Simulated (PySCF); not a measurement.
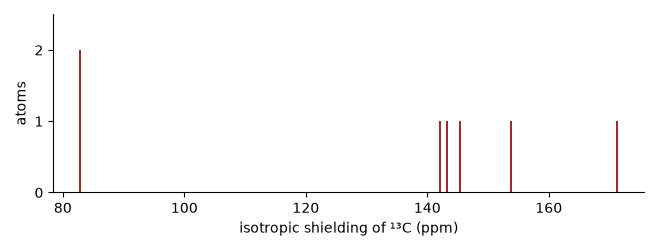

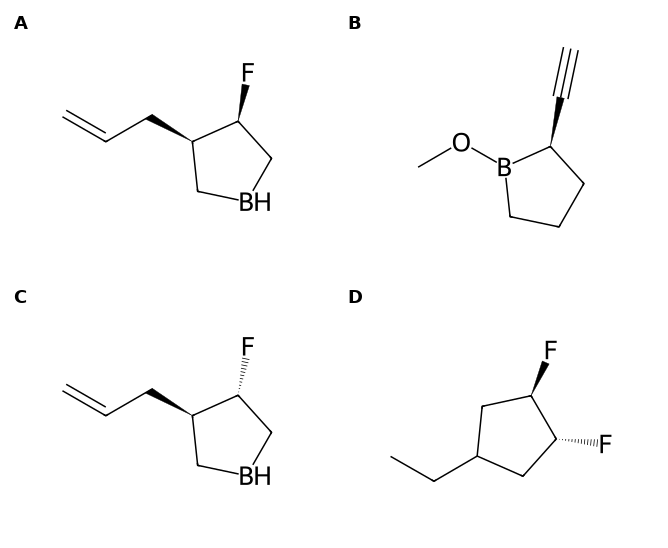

The sticks are computed shieldings of one of the molecules, for one fixed geometry (GFN2-xTB) with near-equal lines merged to their mean. Low shielding means a high chemical shift. Method: GIAO PBE0/pcSseg-1 NMR shielding, non-relativistic, gas phase (PySCF 2.14.0).

**Which molecule gives this pattern?**

D, `CCC1C[C@@H](F)[C@H](F)C1`. Its 7 C atoms give lines at 82.8 (2 atoms), 142.1, 143.2, 145.3, 153.8, 171.3 ppm.

Cost: 4 timed runs behind this (PBE0/pcSseg-1 NMR shielding; inputs of 20 to 21 atoms) needed 72 to 79 s of wall time each, on one thread of Arm Neoverse N1. The hosts were shared with other jobs.
